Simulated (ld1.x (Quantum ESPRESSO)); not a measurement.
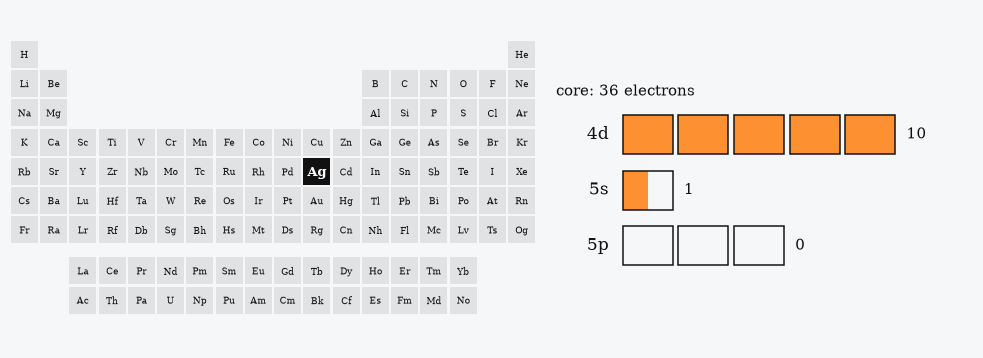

Left, the place of silver in the periodic table; right, the valence shells of the reference configuration: a box for each of the 2l + 1 orbitals, shaded by the share of the shell that is filled, with the electron count at the right.

# Ag: pseudopotential generation

System: silver (Ag, Z = 47), core [Kr], reference valence 4d10 5s1 5p0, valence charge 11.
Method: RRKJ potential, PBE, fully relativistic, made with ld1.x (Quantum ESPRESSO) 7.5.

### Input file
```
 &input
   title='Ag', zed=47., rel=2, dft='PBE', iswitch=3,
   config='[Kr] 4d10 5s1 5p0', rel_dist='average',
   nld=5, rlderiv=4.45, eminld=-3.0, emaxld=5.0, deld=0.02
 /
 &inputp
   pseudotype=2, tm=.false., lloc=2,
   nlcc=.true.,
   file_pseudopw='Ag.UPF', file_wfcaegen='ae.wfc', file_wfcncgen='nc.wfc', file_beta='beta', file_chi='chi'
 /
3
5S  1  0   1.00   0.00  2.45  2.45  0.0
5P  2  1   0.00   0.00  4.10  4.10  0.0
4D  3  2  10.00   0.00  1.55  1.55  0.0
 &test
   configts(1)='4d10 5s1 5p0'
 /
```

Hardware: 1 CPU thread, shared host.

Run as:
```bash
ld1.x < Ag.in > Ag.out
```

### Log
```
     Program LD1 v.7.5
     --------------------------- All-electron run ----------------------------

     Ag
     dirac relativistic calculation

     atomic number is 47.00
     dft =PBE   lsd =0 sic =0 latt =0  beta=0.20 tr2=1.0E-14
     Exchange-correlation= PBE
                           (   1   4   3   4   0   0   0)
     mesh =1237 r(mesh) =  99.46963 a.u. xmin = -7.00 dx = 0.01250
     1 Ry =  13.60569312 eV, c = 137.03599908

     n l j   nl                  e(Ry)          e(Ha)          e(eV)
     Spin orbit split results
     1 0 0.5 1S 1( 2.00)     -1860.6599      -930.3300    -25315.5680
     2 0 0.5 2S 1( 2.00)      -273.8829      -136.9415     -3726.3670
     2 1 0.5 2P 1( 2.00)      -254.5090      -127.2545     -3462.7719
     2 1 1.5 2P 1( 4.00)      -241.6227      -120.8113     -3287.4438
     3 0 0.5 3S 1( 2.00)       -50.2127       -25.1064      -683.1791
     3 1 0.5 3P 1( 2.00)       -42.5076       -21.2538      -578.3449
     3 1 1.5 3P 1( 4.00)       -40.2334       -20.1167      -547.4030
     4 0 0.5 4S 1( 2.00)        -6.9819        -3.4910       -94.9941
     4 1 0.5 4P 1( 2.00)        -4.5601        -2.2801       -62.0437
     4 1 1.5 4P 1( 4.00)        -4.1864        -2.0932       -56.9595
     3 2 1.5 3D 1( 4.00)       -26.5975       -13.2988      -361.8780
     3 2 2.5 3D 1( 6.00)       -26.1396       -13.0698      -355.6473
     4 2 1.5 4D 1( 4.00)        -0.5720        -0.2860        -7.7820
     4 2 2.5 4D 1( 6.00)        -0.5310        -0.2655        -7.2253
     5 0 0.5 5S 1( 1.00)        -0.3238        -0.1619        -4.4058
     5 1 0.5 5P 1( 0.00)        -0.0598        -0.0299        -0.8141
     5 1 1.5 5P 1( 0.00)        -0.0518        -0.0259        -0.7046
     Averaged results
     1 0     1S 1( 2.00)     -1860.6599      -930.3300    -25315.5680
     2 0     2S 1( 2.00)      -273.8829      -136.9415     -3726.3670
     2 1     2P 1( 6.00)      -245.9181      -122.9591     -3345.8865
     3 0     3S 1( 2.00)       -50.2127       -25.1064      -683.1791
     3 1     3P 1( 6.00)       -40.9914       -20.4957      -557.7169
     4 0     4S 1( 2.00)        -6.9819        -3.4910       -94.9941
     4 1     4P 1( 6.00)        -4.3110        -2.1555       -58.6543
     3 2     3D 1(10.00)       -26.3228       -13.1614      -358.1396
     4 2     4D 1(10.00)        -0.5474        -0.2737        -7.4480
     5 0     5S 1( 1.00)        -0.3238        -0.1619        -4.4058
     5 1     5P 1( 0.00)        -0.0545        -0.0272        -0.7411

     final scf error:  1.4E-15 reached in  28 iterations

     Etot =  -10634.487715 Ry,   -5317.243857 Ha, -144689.576367 eV

     Ekin =   11129.560654 Ry,    5564.780327 Ha,  151425.386858 eV
     Encl =  -25790.798829 Ry,  -12895.399415 Ha, -350901.694265 eV
     Eh   =    4325.638846 Ry,    2162.819423 Ha,   58853.314706 eV
     Exc  =    -298.888387 Ry,    -149.444193 Ha,   -4066.583666 eV

     normalization and overlap integrals

     s(1S/1S) =  1.000000  <r> =   0.0311  <r2> =    0.0013  r(max) =   0.0202
     s(2S/2S) =  1.000000  <r> =   0.1345  <r2> =    0.0214  r(max) =   0.1136
     s(2P/2P) =  1.000000  <r> =   0.1141  <r2> =    0.0160  r(max) =   0.0885
     s(2P/2P) =  1.000000  <r> =   0.1192  <r2> =    0.0173  r(max) =   0.0930
     s(3S/3S) =  1.000000  <r> =   0.3683  <r2> =    0.1553  r(max) =   0.3328
     s(3P/3P) =  1.000000  <r> =   0.3600  <r2> =    0.1507  r(max) =   0.3206
     s(3P/3P) =  1.000000  <r> =   0.3709  <r2> =    0.1598  r(max) =   0.3287
     s(4S/4S) =  1.000000  <r> =   0.9121  <r2> =    0.9435  r(max) =   0.8186
     s(4P/4P) =  1.000000  <r> =   0.9797  <r2> =    1.1012  r(max) =   0.8606
     s(4P/4P) =  1.000000  <r> =   1.0114  <r2> =    1.1743  r(max) =   0.8824
     s(3D/3D) =  1.000000  <r> =   0.3437  <r2> =    0.1409  r(max) =   0.2725
     s(3D/3D) =  1.000000  <r> =   0.3472  <r2> =    0.1436  r(max) =   0.2759
     s(4D/4D) =  1.000000  <r> =   1.4025  <r2> =    2.4486  r(max) =   1.0252
     s(4D/4D) =  1.000000  <r> =   1.4290  <r2> =    2.5507  r(max) =   1.0381
     s(5S/5S) =  1.000000  <r> =   3.1662  <r2> =   11.7180  r(max) =   2.4902
     s(5P/5P) =  1.000000  <r> =   5.1650  <r2> =   32.6579  r(max) =   3.7149
     s(5P/5P) =  1.000000  <r> =   5.4395  <r2> =   36.2386  r(max) =   3.9054

     ------------------------ End of All-electron run ------------------------

     --------------------- Generating NC pseudopotential ---------------------

      Generating local pot.: lloc=2, j= 1.50, matching radius rcloc =   1.5500

      Generating local pot.: lloc=2, j= 2.50, matching radius rcloc =   1.5500

      Computing core charge for nlcc:

       r > 0.79 : true rho core
       r < 0.79 : rho core = a sin(br)/r    a=  18.00  b=   2.68

      Integrated core pseudo-charge :  10.74

     Fully relativistic calculation: |psi|^2

     Wfc 5S LC norm =  0.99996362 SC norm =  0.00003592 missing  0.00000046

     Wfc 5P LC norm =  0.99998759 SC norm =  0.00001237 missing  0.00000004

     Wfc 5P LC norm =  0.99998901 SC norm =  0.00000964 missing  0.00000135

      Wfc   5S  rcut= 2.459  Estimated cut-off energy=       20.36 Ry
     l=   0 Node at 0.76901285
      This function has    1 nodes for 0 < r <    2.459

 %%%%%%%%%%%%%%%%%%%%%%%%%%%%%%%%%%%%%%%%%%%%%%%%%%%%%%%%%%%%%%%%%%%%%%%%%%%%%%
     Error in routine compute_phi (1):
     phi has nodes before r_c
 %%%%%%%%%%%%%%%%%%%%%%%%%%%%%%%%%%%%%%%%%%%%%%%%%%%%%%%%%%%%%%%%%%%%%%%%%%%%%%

     stopping ...
```

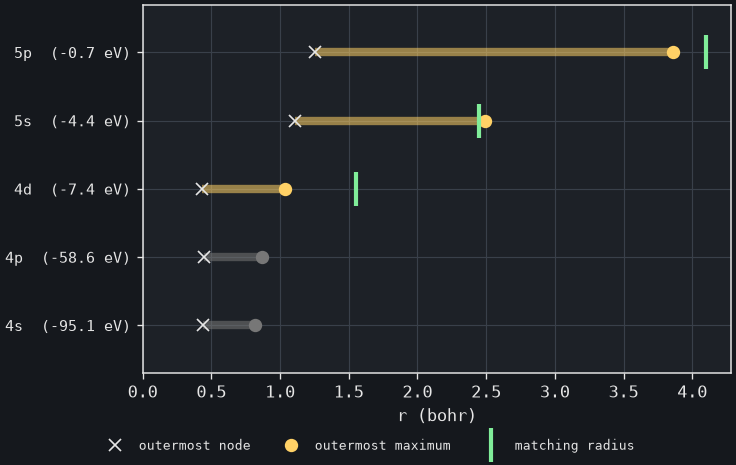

Outer shells of the all-electron reference atom: each bar runs from the outermost node (or the nucleus) to the outermost maximum of u(r); the tick is the radius chosen for the pseudo-wave. Shells without a tick have no pseudo-wave of their own. Levels, nodes and maxima are from ld1.x, scalar-relativistic.

- Radii against the shells: 4d: 1.55 bohr, outside the maximum; 5s: 2.45 bohr, between node and maximum; 5p: 4.10 bohr, outside the maximum.

### What the run reported

- outcome: ended with an error

### What went wrong

The generator stopped with the message “compute_phi: phi has nodes before r_c”. In words: the RRKJ expansion in Bessel functions gave a pseudo-wave with a node inside its radius.

Timing: the run behind this lasted 0.15 s of wall time on one thread (processor not recorded).
